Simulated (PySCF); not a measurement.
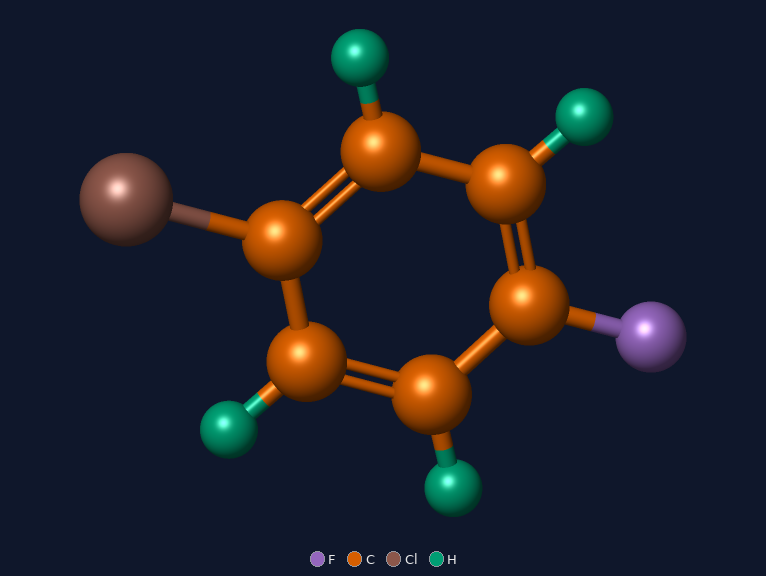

Computed geometry: GFN2-xTB optimisation. No frequency run is at hand to confirm it as a minimum.

Draw it as a skeletal formula.

SMILES: Fc1ccc(Cl)cc1

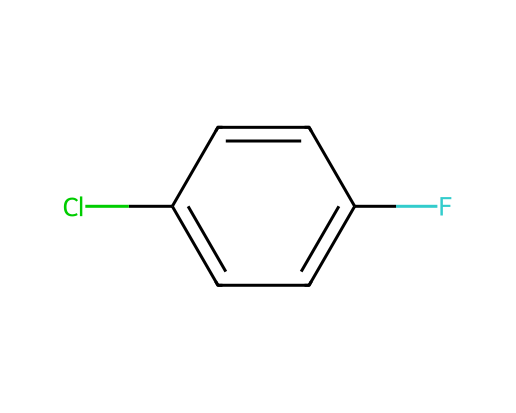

The TDDFT CAM-B3LYP/def2-SVPD run behind this (12 atoms in its input) took 36 s of wall time on one thread (processor not recorded).
